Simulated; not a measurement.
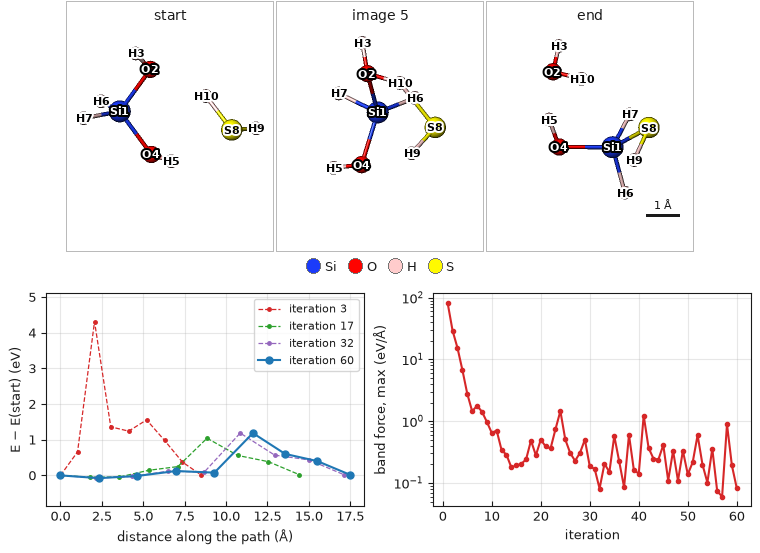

A nudged-elastic-band calculation for SiH$_{6}$SO$_{2}$. Images are numbered from 0 (start) to 8 (end). The plot follows the band through its iterations. A ball-and-stick model, seen at a tilt.

Method: RKS PBE-D4/6-31G*. Settings: 7 movable images; climbing image; force threshold 0.05 eV/Å; iteration limit 60; starting path through a guess of the saddle point.

### Judge this run.

The result isn't final. The band hadn't converged when the run stopped after 60 iterations. The largest component of the band force went from 82 to 0.082 eV/Å. The barrier read from it is provisional, though the highest image hardly moved in the last two iterations. The first iteration put the highest image at 23.92 eV. Relative to the start the highest point is image 5 at +1.19 eV and the end lies at +0.02 eV, but the profile dips to −0.08 eV at image 1 on the way, so there may be more than one step; on an unconverged band the side maxima are provisional.

Run time: the PBE-D4/6-31G* path search behind this (10 atoms in its input) lasted 9.1 min of wall time on one thread of Intel Xeon 6975P-C (Granite Rapids), with a peak memory of 0.14 GiB. The host was shared, so the time is rough. The program was a development build.
